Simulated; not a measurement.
## NaCl (model cell, started as NiAs type): phonons and vibrational spectra

Wanted: phonon frequencies of NaCl (model cell, started as NiAs type) and what follows from them.

Main program and level: unnamed code; DFT PBEsol, scalar-relativistic, plane waves, PAW.

The structure was built from a prototype and need not be the compound's stable phase.

### Step 1. The structure

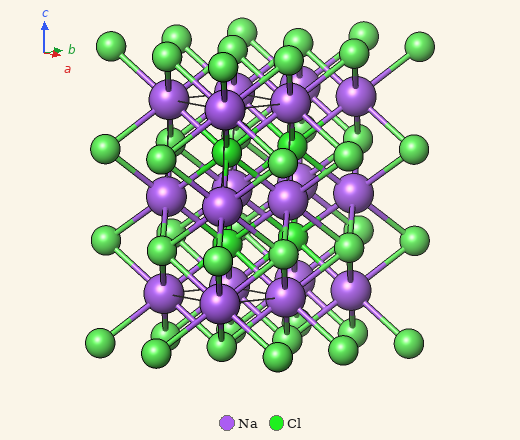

The cell as given, slightly off an axis (sodium purple, chlorine green). 1×2×1 cells are drawn. Some periodic images of atoms are drawn too.

### Step 2. Relaxation

Harmonic phonons are second derivatives at a point where the forces vanish, and they are wanted at zero stress, so atoms and cell are relaxed first.

input.yaml

```yaml
crystal:
  lattice:
    - [3.88216, 0.0, 0.0]
    - [-1.94108, 3.36205, 0.0]
    - [0.0, 0.0, 6.21145]
  atoms:
    - { symbol: Na, position: [0.0, 0.0, 0.0] }
    - { symbol: Na, position: [0.0, 0.0, 0.5] }
    - { symbol: Cl, position: [0.333333, 0.666667, 0.25] }
    - { symbol: Cl, position: [0.666667, 0.333333, 0.75] }
kpoints:
  mp_grid: { grid: [6, 6, 4] }
hamiltonian:
  xc: pbesol
scf:
  occupations: { method: gaussian, width: 0.02 }
output:
  forces: true
  stress: true
  eigenvalues: true
  write_density: true
  write_potential: true
  elf: true
  volumetric_format: npy
relax:
  adjacent_minimum: "off"
  f_tol: 0.005
  max_steps: 80
  cell: { stress_tol: 0.05 }
```

On the command line:

```sh
$ dft run input.yaml --threads 4 --pin off --max-ram 7168MiB --backend cpu --events-out ev --progress --plain --runs-dir out
```

Numbers of over 12 decimals in the logs are rounded to 6 here.

The log of the run:

```text
Warning: the atoms were moved onto the symmetric positions of the space group found under crystal.symmetry.tolerance 1.0e-5 (fractional; no operation is sought that the atoms, as they stand in a round, miss by more than twice it, and no atom is moved by as much as it), and the run uses the moved positions. Before a round's move an operation carried an atom to 3.88e-6 Å from where it should land, the largest such dist [...]
Engine: dft, aarch64-unknown-linux-gnu
Pseudopotentials: kind: paw
Pseudopotential: Na, paw, valence charge 9, recommended cutoff 420 eV (normal), Na.paw
Pseudopotential: Cl, paw, valence charge 7, recommended cutoff 420 eV (normal), Cl.paw
Functional definition: PBEsol
  exchange = pbesol_x
  correlation = pbesol_c
Crystal: 4 atoms, lattice volume = 81.072 Å³
Basis set: ecut = 420 eV, 1605 PW (Γ), exchange–correlation on 54×54×90 points (8 copies of the dense FFT grid, shifted against one another)
Bands: 20, of which v1, the nominal top of the filled ones, is band 16 counted from 1 (15 counted from 0)
Symmetry: 24 space group operations
Space group: P63/mmc (ITA 194), of the structure as read, at distance tolerance 4.3e-5 Å
k-points: 21 of 144
Non-local potential: Na, projectors of the file, l = 0: 3, l = 1: 2, l = 2: 1
Non-local potential: Cl, projectors of the file, l = 0: 2, l = 1: 2, l = 2: 2
PAW form: soft (Blöchl's): semilocal exchange-correlation on the pseudo side does not see the compensation charge
PAW frozen core: Na, regenerated for the run's functional, and the local potential with it (the file was generated under x = pbe(κ = 0.804, μ = 0.219515), c = pbe(β = 0.066725))
PAW frozen core: Cl, regenerated for the run's functional, and the local potential with it (the file was generated under x = pbe(κ = 0.804, μ = 0.219515), c = pbe(β = 0.066725))
PAW one-centre angular grid: Na, 110 points (default); XC on 64 Gauss nodes
PAW one-centre angular grid: Cl, 110 points (default); XC on 64 Gauss nodes
Initial density: superposition of atomic densities (neutral atoms: chi_scale 0, normalization atom), corrected by the library's trained network
Initial wavefunctions: pseudopotential atomic-orbital guess
Functional: x = pbesol(κ = 0.804, μ = 0.123457), c = pbesol(β = 0.046)
SCF iter   1: F=—  HF=-5080.373386 eV  |F-HF|=—  |Δ(HF+E_count)|=         —  Δρ=3.49e-3  dr2=1.09e-2  ethr=1.77e-3  ⟨swp⟩=6.7  Hψ=1914  notcnv=0
preconditioner: auto → Resta (q_TF=auto, 2.337 Å⁻¹)  ε∞=2.2  [insulator: Δε(μ)=5.229 eV  Ē_g=19.724 eV  σ=0.020 eV  W_gap=1.00  n_scr=22 (ndim 8)  ℏωp=21.8 eV  f_vac=0.023  D(μ)=0.00/eV (n_scr^D=0)  ε∞_Penn≈2.2]
SCF iter   2: F=—  HF=-5080.366762 eV  |F-HF|=—  |Δ(HF+E_count)|=   6.62e-3  Δρ=1.75e-3  dr2=3.51e-3  ethr=3.39e-5  ⟨swp⟩=2.8  Hψ=970  notcnv=0
SCF iter   3: F=—  HF=-5080.366122 eV  |F-HF|=—  |Δ(HF+E_count)|=   6.40e-4  Δρ=8.85e-4  dr2=6.49e-4  ethr=1.10e-5  ⟨swp⟩=2.0  Hψ=672  notcnv=0
SCF iter   4: F=—  HF=-5080.365895 eV  |F-HF|=—  |Δ(HF+E_count)|=   2.27e-4  Δρ=2.30e-4  dr2=2.84e-5  ethr=2.03e-6  ⟨swp⟩=2.0  Hψ=563  notcnv=0
SCF iter   5: F=—  HF=-5080.365907 eV  |F-HF|=—  |Δ(HF+E_count)|=   1.18e-5  Δρ=6.68e-5  dr2=6.28e-6  ethr=8.87e-8  ⟨swp⟩=2.0  Hψ=588  notcnv=0
SCF iter   6: F=-5080.365905 eV  HF=-5080.365905 eV  |F-HF|=1.53e-8  |Δ(HF+E_count)|=   1.23e-6  Δρ=6.90e-6  dr2=7.15e-8  ethr=3.13e-10  ⟨swp⟩=6.0  Hψ=2569  notcnv=0
SCF 1 converged in 6 iterations: F = -5080.365905 eV  dr2 = 7.15e-8
  greatest PAW one-centre occupation: 0.999 electrons in one spin orbital (limit 2), on the Na atom at site 1 (counted from 0), in its partial waves of l = 0
relax step   1: F+E_penalty+E_count = -5080.36590537 eV  Δ(F+E_penalty+E_count) = +0.000e0 eV  max|allowed force component| = 9.252e-18 eV/Å  Δτ_max = 0.0000 Å  P = +2.755 GPa  Ω = 81.072 Å³  (6 SCF iters, dr2 threshold 1.00e-7 eV, accepted)
Crystal: 4 atoms, lattice volume = 84.984 Å³
Basis set: ecut = 420 eV, 1677 PW (Γ), exchange–correlation on 54×54×90 points (8 copies of the dense FFT grid, shifted against one another)
Initial density: handed on by an earlier stage of this run
Initial wavefunctions: those handed on with the density
iter 1 solved again at ethr=1.46e-5 eV; its pass at ethr=3.10e-3 eV (dr2=4.66e-3 eV) is discarded
SCF iter   1: F=—  HF=-5080.453612 eV  |F-HF|=—  |Δ(HF+E_count)|=         —  Δρ=2.45e-3  dr2=4.91e-3  ethr=1.46e-5  ⟨swp⟩=2.2  Hψ=2739  notcnv=0
preconditioner: auto → Resta (q_TF=auto, 2.318 Å⁻¹)  ε∞=2.2  [insulator: Δε(μ)=5.155 eV  Ē_g=19.547 eV  σ=0.020 eV  W_gap=1.00  n_scr=22 (ndim 8)  ℏωp=21.3 eV  f_vac=0.027  D(μ)=0.00/eV (n_scr^D=0)  ε∞_Penn≈2.2]
SCF iter   2: F=—  HF=-5080.452016 eV  |F-HF|=—  |Δ(HF+E_count)|=   1.60e-3  Δρ=1.23e-3  dr2=1.15e-3  ethr=1.46e-5  ⟨swp⟩=2.0  Hψ=796  notcnv=0
SCF iter   3: F=—  HF=-5080.451749 eV  |F-HF|=—  |Δ(HF+E_count)|=   2.67e-4  Δρ=2.92e-4  dr2=9.37e-5  ethr=3.58e-6  ⟨swp⟩=2.1  Hψ=581  notcnv=0
SCF iter   4: F=—  HF=-5080.451749 eV  |F-HF|=—  |Δ(HF+E_count)|=  2.05e-10  Δρ=5.99e-5  dr2=2.25e-6  ethr=2.93e-7  ⟨swp⟩=2.5  Hψ=745  notcnv=0
SCF iter   5: F=-5080.451751 eV  HF=-5080.451751 eV  |F-HF|=1.25e-8  |Δ(HF+E_count)|=   2.22e-6  Δρ=1.24e-5  dr2=1.63e-7  ethr=1.25e-9  ⟨swp⟩=9.6  Hψ=3248  notcnv=0
SCF 2 converged in 5 iterations: F = -5080.451751 eV  dr2 = 1.63e-7
  Residual-converged pass: ⟨swp⟩=1.0  Hψ=504  notcnv=0  max |occ|·‖R‖ = 6.8e-9 eV (tolerance 1.0e-8 eV)  dr2=1.63e-7  dr2_onsite=2.53e-8  max |Δocc| = 0.0e0
relax step   2: F+E_penalty+E_count = -5080.45175101 eV  Δ(F+E_penalty+E_count) = -8.585e-2 eV  max|allowed force component| = 1.099e-17 eV/Å  Δτ_max = 0.0000 Å  P = +1.090 GPa  Ω = 84.984 Å³  energy of the carried Pulay correction = -6.319e-5 eV  (5 SCF iters, dr2 threshold 4.00e-7 eV, accepted)
Crystal: 4 atoms, lattice volume = 87.618 Å³
Basis set: ecut = 420 eV, 1727 PW (Γ), exchange–correlation on 54×54×90 points (8 copies of the dense FFT grid, shifted against one another)
iter 1 solved again at ethr=6.78e-6 eV; its pass at ethr=3.10e-3 eV (dr2=2.17e-3 eV) is discarded
SCF iter   1: F=—  HF=-5080.471645 eV  |F-HF|=—  |Δ(HF+E_count)|=         —  Δρ=1.61e-3  dr2=2.29e-3  ethr=6.78e-6  ⟨swp⟩=2.0  Hψ=2750  notcnv=0
preconditioner: auto → Resta (q_TF=auto, 2.307 Å⁻¹)  ε∞=2.2  [insulator: Δε(μ)=4.959 eV  Ē_g=19.453 eV  σ=0.020 eV  W_gap=1.00  n_scr=22 (ndim 8)  ℏωp=21.0 eV  f_vac=0.030  D(μ)=0.00/eV (n_scr^D=0)  ε∞_Penn≈2.2]
SCF iter   2: F=—  HF=-5080.470903 eV  |F-HF|=—  |Δ(HF+E_count)|=   7.42e-4  Δρ=7.98e-4  dr2=5.18e-4  ethr=6.78e-6  ⟨swp⟩=2.0  Hψ=779  notcnv=0
SCF iter   3: F=—  HF=-5080.470787 eV  |F-HF|=—  |Δ(HF+E_count)|=   1.16e-4  Δρ=2.02e-4  dr2=4.61e-5  ethr=1.62e-6  ⟨swp⟩=1.9  Hψ=536  notcnv=0
SCF iter   4: F=—  HF=-5080.470797 eV  |F-HF|=—  |Δ(HF+E_count)|=   9.83e-6  Δρ=3.93e-5  dr2=1.02e-6  ethr=1.44e-7  ⟨swp⟩=2.4  Hψ=705  notcnv=0
SCF iter   5: F=-5080.470798 eV  HF=-5080.470798 eV  |F-HF|=9.18e-9  |Δ(HF+E_count)|=   9.71e-7  Δρ=7.71e-6  dr2=5.28e-8  ethr=1.25e-9  ⟨swp⟩=9.0  Hψ=2964  notcnv=0
SCF 3 converged in 5 iterations: F = -5080.470798 eV  dr2 = 5.28e-8
  Residual-converged pass: ⟨swp⟩=1.0  Hψ=504  notcnv=0  max |occ|·‖R‖ = 7.0e-9 eV (tolerance 1.0e-8 eV)  dr2=5.28e-8  dr2_onsite=1.33e-8  max |Δocc| = 0.0e0
relax step   3: F+E_penalty+E_count = -5080.47079768 eV  Δ(F+E_penalty+E_count) = -1.905e-2 eV  max|allowed force component| = 3.238e-17 eV/Å  Δτ_max = 0.0000 Å  P = +0.165 GPa  Ω = 87.618 Å³  energy of the carried Pulay correction = -1.039e-4 eV  (5 SCF iters, dr2 threshold 4.00e-7 eV, accepted)
[...]
relax step   4: F+E_penalty+E_count = -5080.47111525 eV  Δ(F+E_penalty+E_count) = -3.176e-4 eV  max|allowed force component| = 3.238e-17 eV/Å  Δτ_max = 0.0000 Å  P = +0.014 GPa  Ω = 88.106 Å³  energy of the carried Pulay correction = -1.114e-4 eV  (4 SCF iters, dr2 threshold 1.47e-7 eV, accepted)
[...]
relax step   5: F+E_penalty+E_count = -5080.47166958 eV  Δ(F+E_penalty+E_count) = -5.543e-4 eV  max|allowed force component| = 3.238e-17 eV/Å  Δτ_max = 0.0000 Å  P = +0.031 GPa  Ω = 88.106 Å³  stress off target by 5.71e-2 GPa  SCF on the basis re-selected at this cell (its energy is not comparable with the rows above)  (6 SCF iters)
[...]
relax step   6: F+E_penalty+E_count = -5080.47168486 eV  Δ(F+E_penalty+E_count) = -1.528e-5 eV  max|allowed force component| = 1.388e-17 eV/Å  Δτ_max = 0.0000 Å  P = +0.001 GPa  Ω = 88.204 Å³  energy of the carried Pulay correction = -1.334e-6 eV  (4 SCF iters, dr2 threshold 8.14e-9 eV, accepted)
iter 1 solved again at ethr=2.12e-6 eV; its pass at ethr=3.10e-3 eV (dr2=6.77e-4 eV) is discarded
SCF iter   1: F=—  HF=-5080.471647 eV  |F-HF|=—  |Δ(HF+E_count)|=         —  Δρ=7.58e-5  dr2=1.15e-7  ethr=2.12e-6  ⟨swp⟩=2.3  Hψ=2797  notcnv=0
eigensolver tolerance schedule: the retry pair's looser diagonalisation over-reported the residual by 5909.71 of it (diagonalisation noise at an unbounded share of the residual, at the tolerance the schedule requests for it); recorded, not acted on — ethr = c·dr2/N_el stays at c = 1.0e-1
preconditioner: auto → Resta (q_TF=auto, 2.304 Å⁻¹)  ε∞=2.2  [insulator: Δε(μ)=4.899 eV  Ē_g=19.463 eV  σ=0.020 eV  W_gap=1.00  n_scr=22 (ndim 8)  ℏωp=20.9 eV  f_vac=0.028  D(μ)=0.00/eV (n_scr^D=0)  ε∞_Penn≈2.2]
SCF iter   2: F=—  HF=-5080.471668 eV  |F-HF|=—  |Δ(HF+E_count)|=   2.13e-5  Δρ=3.82e-5  dr2=3.58e-8  ethr=3.58e-10  ⟨swp⟩=3.0  Hψ=933  notcnv=0
SCF iter   3: F=—  HF=-5080.471684 eV  |F-HF|=—  |Δ(HF+E_count)|=   1.64e-5  Δρ=9.79e-6  dr2=3.00e-9  ethr=1.12e-10  ⟨swp⟩=2.0  Hψ=702  notcnv=0
SCF iter   4: F=—  HF=-5080.471686 eV  |F-HF|=—  |Δ(HF+E_count)|=   1.14e-6  Δρ=7.24e-7  dr2=5.63e-10  ethr=9.36e-12  ⟨swp⟩=2.0  Hψ=699  notcnv=0
SCF iter   5: F=-5080.471686 eV  HF=-5080.471686 eV  |F-HF|=0.00e0  |Δ(HF+E_count)|=  3.27e-11  Δρ=1.30e-7  dr2=1.54e-11  ethr=1.00e-12  ⟨swp⟩=4.0  Hψ=1899  notcnv=0
SCF 7 converged in 5 iterations: F = -5080.471686 eV  dr2 = 1.54e-11
relax step   7: F+E_penalty+E_count = -5080.47168560 eV  Δ(F+E_penalty+E_count) = -7.424e-7 eV  max|allowed force component| = 1.330e-17 eV/Å  Δτ_max = 0.0000 Å  P = +0.001 GPa  Ω = 88.204 Å³  stress off target by 1.93e-3 GPa  SCF on the basis re-selected at this cell (its energy is not comparable with the rows above)  (5 SCF iters)
basis re-selected at this cell: Δ(F+E_penalty+E_count) = -7.424e-7 eV, ΔP = -0.000 GPa vs the last step (what re-selecting the basis moved, of the pressure what is left beyond the Pulay correction that the steps carried, after the strain that the cell walked since its last selection, with what the two solves' SCF thresholds leave and, on support functions, any second-order correction that the steps lacked; it is no m [...]
SCF converged after 5 iterations
Free energy (F): -5080.471686 eV
Harris-Foulkes:  -5080.471686 eV  (|F-HF|=0.00e0)
Internal energy: -5080.471686 eV  (E = F + TS)
E sigma→0 (E₀):  -5080.471686 eV
Fermi energy:    3.715909 eV
--- Per-component energies (eV) ---
  E_band       = -464.775772
  E_kinetic    = 565.187005
  E_local      = -3058.523586  (includes V_loc(G=0)·N_el)
  E_nonlocal   = 289.653937
  E_hartree    = 1077.633769
  E_xc         = -289.975041
  E_vxc        = -343.680068  (∫ρ·V_xc dr)
  E_paw        = -1790.636635  (= ΣΔE_a)
  E_vpaw       = -72.680838  (= ΣTr[D̂ρ^β])
  E_aug_tail   = 0.000145  (compensation charges beyond the density's cutoff)
  E_ewald      = -1874.077532
  E_core_change = 0.266252  (= ΣΔE_core)
  E_smearing   = -0.000000  (= −TS)
  E_closure    = 0.000000  (closes the sum)
  Σ components = -5080.471686   (vs F -5080.471686, Δ=0.00e0)
--- Forces (eV/Å), atoms counted from 1 ---
  atom   1  Na     0.00000000    -0.00000000    -0.00000000
  atom   2  Na    -0.00000000    -0.00000000     0.00000000
  atom   3  Cl    -0.00000000    -0.00000000     0.00000000
  atom   4  Cl    -0.00000000     0.00000000    -0.00000000
  max |Σ_I F_I| component: 1.39e-17 eV/Å
--- Stress (GPa, compression-positive) ---
        0.001056      -0.000000      -0.000000
        0.000000       0.001056       0.000000
       -0.000000       0.000000       0.001928
  P = ⅓ Tr σ = 0.0013 GPa (0.013 kbar)
--- Band table (eV; the first three rows and the last of 21) ---
  k-point 0: bands = [... 12 lower, 1.0471, 1.0471, 1.2665, 1.2665, 6.1653, 8.4293, 11.2382, 11.3952]
  k-point 1: bands = [... 12 lower, 1.0782, 1.0782, 1.2333, 1.2333, 6.6573, 8.2953, 11.0502, 11.0552]
  k-point 2: bands = [... 12 lower, 1.1547, 1.1547, 1.1547, 1.1547, 7.6438, 7.6438, 10.8088, 10.8088]
  k-point 20: bands = [... 12 lower, -0.0826, -0.0826, 0.7351, 0.7351, 9.4433, 9.4433, 10.5115, 10.5115]
--- Relaxed structure (5 steps of the walk, 5 accepted, 2 SCFs on fresh bases) ---
  F+E_penalty+E_count = -5080.47168560 eV   max|allowed force component| = 1.330e-17 eV/Å   (the final SCF, on the basis selected at the relaxed cell)
  cell:  # Å, volume = 88.2039 Å³
    - [3.884961, 0.0, 0.0]
    - [-1.942480, 3.364475, 0.0]
    - [0.0, 0.0, 6.748135]
  atoms:
    - { symbol: Na, position: [0, 0, 0.0] }
    - { symbol: Na, position: [0, 0, 0.5] }
    - { symbol: Cl, position: [0.333333, 0.666667, 0.25] }
    - { symbol: Cl, position: [0.666667, 0.333333, 0.750000] }
```

The job ended after 4.8 s (4 threads of Arm Neoverse V2, shared host; peak memory 0.37 GiB).

The steps of the relaxation:

| step | energy less that of the first step (eV) | largest force component (eV/Å) | pressure (GPa) | volume (Å³) |
| --- | --- | --- | --- | --- |
| 1 | 0.0000 | 0.0000 | 2.75 | 81.07 |
| 2 | -0.0858 | 0.0000 | 1.09 | 84.98 |
| 3 | -0.1049 | 0.0000 | 0.17 | 87.62 |
| 4 | -0.1052 | 0.0000 | 0.01 | 88.11 |
| 5* | -0.1058 | 0.0000 | 0.03 | 88.11 |
| 6 | -0.1058 | 0.0000 | 0.00 | 88.20 |
| 7* | -0.1058 | 0.0000 | 0.00 | 88.20 |

Relaxation steps marked * repeat the geometry before them on a plane-wave basis chosen anew for their cell, so energy and pressure can jump there.

The run keeps the 24 symmetry operations that it works with, so distortions that break them were not tested.

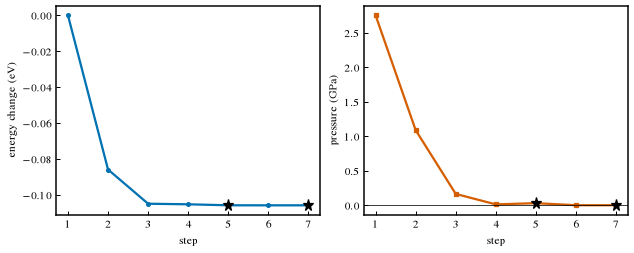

Energy and pressure along the relaxation. Stars mark steps on a basis chosen anew.

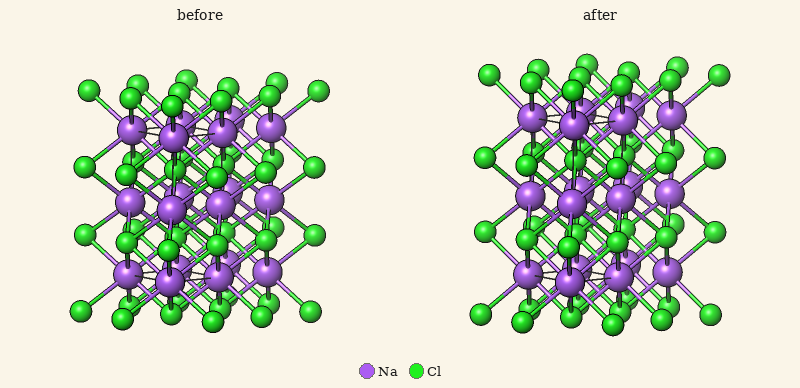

The structure before and after the relaxation, drawn at the same scale.

| conventional cell, symmetrised | before | after | change |
| --- | --- | --- | --- |
| a (Å) | 3.882 | 3.885 | +0.1 % |
| b (Å) | 3.882 | 3.885 | +0.1 % |
| c (Å) | 6.211 | 6.748 | +8.6 % |
| volume (Å³/atom) | 20.27 | 22.05 | +8.8 % |

Final coordinates:

```cif
data_structure
_symmetry_space_group_name_H-M 'P 1'
_symmetry_Int_Tables_number 1
_cell_length_a 3.8850
_cell_length_b 3.8850
_cell_length_c 6.7481
_cell_angle_alpha 90.000
_cell_angle_beta 90.000
_cell_angle_gamma 120.000
_cell_volume 88.20
loop_
_atom_site_label
_atom_site_type_symbol
_atom_site_fract_x
_atom_site_fract_y
_atom_site_fract_z
_atom_site_occupancy
Na1 Na 0.00000 0.00000 0.00000 1
Na2 Na 0.00000 0.00000 0.50000 1
Cl3 Cl 0.33333 0.66667 0.25000 1
Cl4 Cl 0.66667 0.33333 0.75000 1
```

This step gave:

```yaml
pressure: 0.001346 GPa
gap_on_the_k_mesh: 4.899 eV
volume_per_atom: 22.05 Å³
direct_gap_on_mesh: 4.899 eV
```

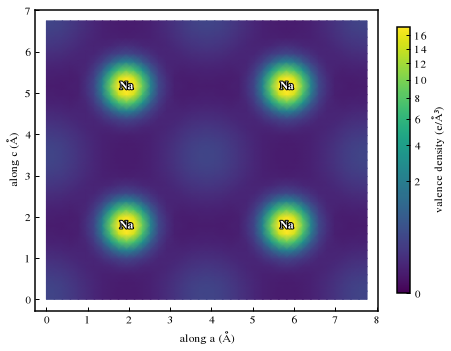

Valence density in the ac plane at fractional y = 1.000, with atoms of Na within 0.2 Å of it. It is the smooth field of the valence electrons, not physical close to the nuclei. The map starts off the cell's origin, so that atoms lie inside it. The colour scale is stretched toward low values.

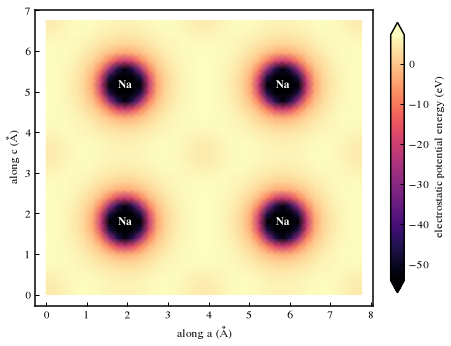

Electrostatic potential energy in the ac plane at fractional y = 1.000, with atoms of Na within 0.2 Å of it. With pseudopotentials it is smooth inside the atoms' cores, unlike the true potential. The map starts off the cell's origin, so that atoms lie inside it.

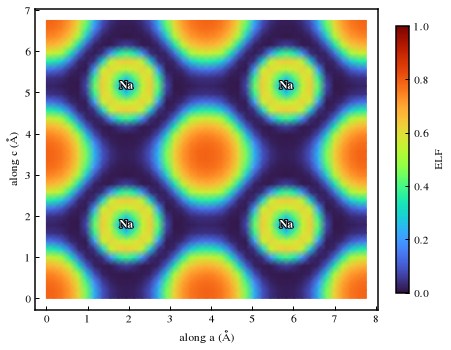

ELF in the ac plane at fractional y = 1.000, with atoms of Na within 0.2 Å of it. It is the smooth field of the valence electrons, not physical close to the nuclei. The map starts off the cell's origin, so that atoms lie inside it.

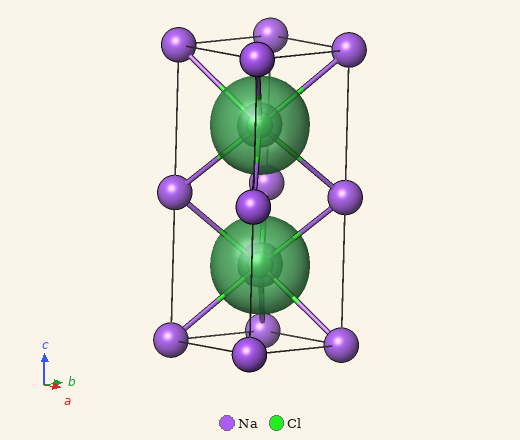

Surface of ELF = 0.8. Bonds to atoms that aren't drawn are left out.

In this step the volume went from 20.27 to 22.05 Å³/atom.

### Step 3. Relaxation

The relaxation is repeated from its end on the same settings, as a check that it has come to rest.

input.yaml, the sections that differ from step 2:

```yaml
crystal:
  lattice:
    - [3.8849606516, 0.0, 0.0]
    - [-1.9424803258, 3.364474617, 0.0]
    - [0.0, 0.0, 6.7481349738]
  atoms:
    - { symbol: Na, position: [0.0, 0.0, 0.0] }
    - { symbol: Na, position: [0.0, 0.0, 0.5] }
    - { symbol: Cl, position: [0.3333333333, 0.6666666667, 0.25] }
    - { symbol: Cl, position: [0.6666666667, 0.3333333333, 0.75] }
output:
  forces: true
  stress: true
  eigenvalues: true
# kpoints, hamiltonian, scf, relax: as in step 2
```

The log of the run:

```text
[...]
Crystal: 4 atoms, lattice volume = 88.204 Å³
Basis set: ecut = 420 eV, 1727 PW (Γ), exchange–correlation on 54×54×96 points (8 copies of the dense FFT grid, shifted against one another)
Bands: 20, of which v1, the nominal top of the filled ones, is band 16 counted from 1 (15 counted from 0)
Symmetry: 24 space group operations
[...]
k-points: 21 of 144
[...]
--- Relaxed structure (1 steps of the walk, 1 accepted, 1 SCFs on fresh bases) ---
[...]
cell:  # Å, volume = 88.2039 Å³
    - [3.884961, 0.0, 0.0]
    - [-1.942480, 3.364475, 0.0]
    - [0.0, 0.0, 6.7481349738]
  atoms:
    - { symbol: Na, position: [0.0, 0.0, 0.0] }
    - { symbol: Na, position: [0.0, 0.0, 0.5] }
    - { symbol: Cl, position: [0.333333, 0.666667, 0.25] }
    - { symbol: Cl, position: [0.666667, 0.333333, 0.750000] }
[key lines of the parts left out:]
SCF converged after 7 iterations
Free energy (F): -5080.471686 eV
Fermi energy:    3.715908 eV
P = ⅓ Tr σ = 0.0013 GPa (0.013 kbar)
```

Wall time 1.6 s (4 threads); peak memory 0.36 GiB.

Little changed from the start: no atom moved by 0.005 Å and no cell edge by 0.1 %.

This step gave:

```
pressure : 0.001349 GPa
```

In this step the volume went from 22.05 to 22.05 Å³/atom.

(Part 1 of 2 ends here.)

[Logs are printed without paths, hosts, clocks, repeated set-up lines and the standing remarks that a program may print on its own settings, such as how far it seeks lower states.]

[Hosts, paths, dates, database ids (printed as entryN), source tags and the programs' standing remarks are cut or masked in the printed files.]
